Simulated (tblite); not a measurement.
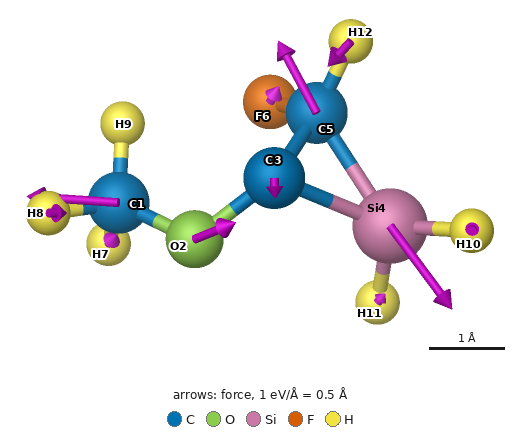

Starting geometry of C3H6FOSi (multiplicity 2) with the computed forces as purple arrows. Style: ball-and-stick. Shown face on.

All numbers below come from GFN2-xTB geometry optimisation, gas phase in tblite 0.8.0. 

**Is this structure relaxed? If not, where do the atoms go?**

It isn't relaxed: the largest force vector, on Si4, is 2.90 eV/Å. The final displacements have little in common with the starting forces (cosine between the two patterns 0.24). After 67 geometry steps the energy has fallen by 12.4 kcal/mol. The atom that moves furthest after the best rigid fit is H11 (0.48 Å). By element the largest moves are H 0.48 Å, O 0.27 Å, Si 0.22 Å, C 0.19 Å, F 0.10 Å. Near-neighbour distances that change, for instance: Si4–C5 1.837 → 1.970 Å, C1–O2 1.355 → 1.414 Å, O2–C3 1.373 → 1.346 Å, C1–H7 1.118 → 1.094 Å. Bond angles that change, for instance: O2–C3–Si4 112.2° → 129.2°, C3–Si4–H11 116.5° → 130.1°, Si4–C5–F6 116.7° → 126.3°. Among other motions, torsion angles change about C1–O2 by about 40°. The run took 0.34 s on 1 thread of Arm Neoverse V1, with other jobs on the host.
